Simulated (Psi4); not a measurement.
# C3H3NO (isoxazole) at MP3/def2-SVP

What is the energy change on altering one bond length of C3H3NO (isoxazole) at MP3/def2-SVP? 

Program for the calculation: Psi4 1.11.

### Step 1. The structure to begin with

C3H3NO: 8 atoms, total charge 0, spin state singlet. As SMILES, `c1cnoc1`. The shape is that of a PBE0-D4/def2-TZVP optimisation.

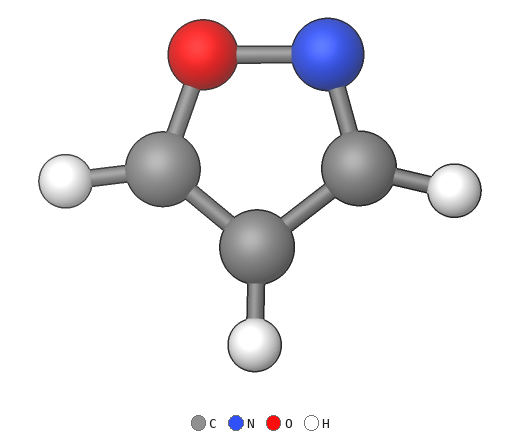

Viewed from a chosen angle; carbon grey, nitrogen blue, oxygen red, hydrogen white.

### Step 2. The energy at MP3/def2-SVP

c3h3no.xyz

```xyz
8
C3H3NO
C     -0.448560     0.323920     0.550530
C      0.930390     0.004240     0.565420
N      1.319760    -0.531700    -0.555820
O      0.201800    -0.582400    -1.350410
C     -0.833500    -0.073710    -0.683040
H     -1.046700     0.771910     1.325180
H      1.652480     0.146850     1.356160
H     -1.775670    -0.059120    -1.208020
```

c3h3no_ase.py

```python
import numpy as np
from ase.calculators.psi4 import Psi4
from ase.io import read

a = read('c3h3no.xyz')
calc = Psi4(atoms=a, method='mp3', basis='def2-SVP', memory='2200MB', num_threads=1, charge=0, multiplicity=1, label='c3h3no', reference='rhf')
calc.psi4.set_options({'puream': True, 'e_convergence': 1e-09, 'd_convergence': 1e-08, 'scf_type': 'pk', 'num_frozen_docc': 5, 'mp_type': 'conv'})
a.calc = calc

print(f'energy: {a.get_potential_energy():.6f} eV')
```

The run is started by

```bash
$ python c3h3no_ase.py
```

c3h3no.dat, shortened:

```text
[...]
  Running in c1 symmetry.
[...]
  Nuclear repulsion =  163.234937886491196
[...]
  Multiplicity = 1
[...]
  Nalpha       = 18
  Nbeta        = 18
[...]
    Number of basis functions: 85
[...]
   @RHF iter   1:  -244.32823109629189   -3.25566e-01   3.84992e-03 ADIIS/DIIS
[...]
   @RHF iter  14:  -244.39662940251176   -7.47491e-12   7.97050e-09 DIIS
[...]
    Orbital Energies [Eh]
    ---------------------
    Doubly Occupied:
       1A    -20.646557     2A    -15.622293     3A    -11.323904
       4A    -11.285593     5A    -11.248667     6A     -1.502188
       7A     -1.161993     8A     -1.073797     9A     -0.842030
      10A     -0.813720    11A     -0.752771    12A     -0.669733
      13A     -0.628987    14A     -0.595856    15A     -0.576552
      16A     -0.482961    17A     -0.434141    18A     -0.376811
[...]
  @RHF Final Energy:  -244.39662940251176
   => Energetics <=
    Nuclear Repulsion Energy =            163.2349378864911955
    One-Electron Energy =                -655.1860242322645718
    Two-Electron Energy =                 247.5544569432616129
    Total Energy =                       -244.3966294025117634
[...]
 Multipole Moments:
 ------------------------------------------------------------------------------------
     Multipole            Electronic (a.u.)      Nuclear  (a.u.)        Total (a.u.)
 ------------------------------------------------------------------------------------
 L = 1.  Multiply by 2.5417464519 to convert [e a0] to [Debye]
 Dipole X            :          0.8386923           -1.7646053           -0.9259130
 Dipole Y            :         -0.7978600            1.3282206            0.5303606
 Dipole Z            :         -1.5147532            2.3020241            0.7872708
 Magnitude           :                                                    1.3260439
[...]
	SCS-MP2 Total Energy (a.u.)        :  -245.11000672397128
	SOS-MP2 Total Energy (a.u.)        :  -245.09854293061542
[...]
	SOS-PI-MP2 Total Energy (a.u.)     :  -245.15253627893108
[...]
	MP2 Total Energy (a.u.)            :  -245.13293431068291
[...]
	SCS-MP3 Total Energy (a.u.)        :  -245.11317931686992
[...]
	MP3 Total Energy (a.u.)            :  -245.14562468227749
[...]
```

Standard output:

```text
energy: -6670.752225 eV
```

Wall time 11 s (1 thread of Intel Xeon Platinum 8259CL at 2.50GHz (Skylake/Cascade Lake), shared host); peak memory 0.52 GiB.

### Step 3. The distorted shape

c3h3no.xyz

```xyz
8
C3H3NO
C     -1.026220     0.209834    -0.082049
C      0.352730    -0.109846    -0.067159
N      0.742100    -0.645786    -1.188399
O     -0.375860    -0.696486    -1.982989
C     -1.411160    -0.187796    -1.315619
H     -1.624360     0.657824     0.692601
H      1.652480     0.146850     1.356160
H     -2.353330    -0.173206    -1.840599
```

c3h3no_ase.py

```python
import numpy as np
from ase.calculators.psi4 import Psi4
from ase.io import read

mol = read('c3h3no.xyz')
calc = Psi4(atoms=mol, method='mp3', basis='def2-SVP', memory='2200MB', num_threads=1, charge=0, multiplicity=1, label='c3h3no', reference='rhf')
calc.psi4.set_options({'puream': True, 'e_convergence': 1e-09, 'd_convergence': 1e-08, 'scf_type': 'pk', 'num_frozen_docc': 5, 'mp_type': 'conv'})
mol.calc = calc

print(f'energy: {mol.get_potential_energy():.6f} eV')
```

The run is started by

```bash
$ python c3h3no_ase.py
```

c3h3no.dat, shortened:

```text
[...]
  Running in c1 symmetry.
[...]
  Nuclear repulsion =  160.535845562174643
[...]
  Multiplicity = 1
[...]
  Nalpha       = 18
  Nbeta        = 18
[...]
    Number of basis functions: 85
[...]
   @RHF iter   1:  -244.15141023867159   -4.68122e-01   3.98945e-03 DIIS/ADIIS
[...]
   @RHF iter  14:  -244.23669778762502   -1.70246e-11   9.58326e-09 DIIS
[...]
    Orbital Energies [Eh]
    ---------------------
    Doubly Occupied:
       1A    -20.657419     2A    -15.631901     3A    -11.343011
       4A    -11.332870     5A    -11.261384     6A     -1.512282
       7A     -1.166460     8A     -1.083341     9A     -0.845481
      10A     -0.794474    11A     -0.736520    12A     -0.679271
      13A     -0.630308    14A     -0.586565    15A     -0.502228
      16A     -0.443694    17A     -0.431556    18A     -0.384802
[...]
  @RHF Final Energy:  -244.23669778762502
   => Energetics <=
    Nuclear Repulsion Energy =            160.5358455621746430
    One-Electron Energy =                -649.4979538883628720
    Two-Electron Energy =                 244.7254105385632101
    Total Energy =                       -244.2366977876250189
[...]
 Multipole Moments:
 ------------------------------------------------------------------------------------
     Multipole            Electronic (a.u.)      Nuclear  (a.u.)        Total (a.u.)
 ------------------------------------------------------------------------------------
 L = 1.  Multiply by 2.5417464519 to convert [e a0] to [Debye]
 Dipole X            :          0.2030364           -1.2468047           -1.0437683
 Dipole Y            :         -0.9182678            1.4304845            0.5122167
 Dipole Z            :         -2.1978600            2.8690527            0.6711927
 Magnitude           :                                                    1.3425043
[...]
	SCS-MP2 Total Energy (a.u.)        :  -244.97121696338027
	SOS-MP2 Total Energy (a.u.)        :  -244.96051086476427
[...]
	SOS-PI-MP2 Total Energy (a.u.)     :  -245.01618879377497
[...]
	MP2 Total Energy (a.u.)            :  -244.99262916061224
[...]
	SCS-MP3 Total Energy (a.u.)        :  -244.97430898603187
[...]
	MP3 Total Energy (a.u.)            :  -245.00499725121870
[...]
```

The script printed:

```text
energy: -6666.925558 eV
```

Run time: 9.3 s. Hardware: 1 thread of Intel Xeon Platinum 8259CL at 2.50GHz (Skylake/Cascade Lake), shared host; peak memory 0.52 GiB.

### Step 4. Results

At MP3/def2-SVP, 5 core orbitals frozen:

| quantity | value |
| --- | --- |
| first shape: total energy | -245.14562 Eh |
| first shape: HOMO energy (Hartree–Fock orbitals) | -10.25 eV |
| first shape: LUMO energy (Hartree–Fock orbitals) | 3.51 eV |
| first shape: HOMO–LUMO gap (Hartree–Fock orbitals) | 13.76 eV |
| first shape: correlation energy (5 core orbitals frozen) | -749.0 mEh |
| distorted shape: total energy | -245.00500 Eh |
| distorted shape: HOMO energy (Hartree–Fock orbitals) | -10.47 eV |
| distorted shape: LUMO energy (Hartree–Fock orbitals) | 1.05 eV |
| distorted shape: HOMO–LUMO gap (Hartree–Fock orbitals) | 11.52 eV |
| distorted shape: correlation energy (5 core orbitals frozen) | -768.3 mEh |
| energy change with the C2–H7 bond stretched from 1.080 to 1.944 Å | 3.827 eV |

What this shows: With the C2–H7 bond stretched from 1.080 to 1.944 Å the energy rises by 3.83 eV (88 kcal/mol). The first shape isn't relaxed at this level, so the change isn't measured from a minimum. A restricted reference can't describe the breaking bond well at this length.
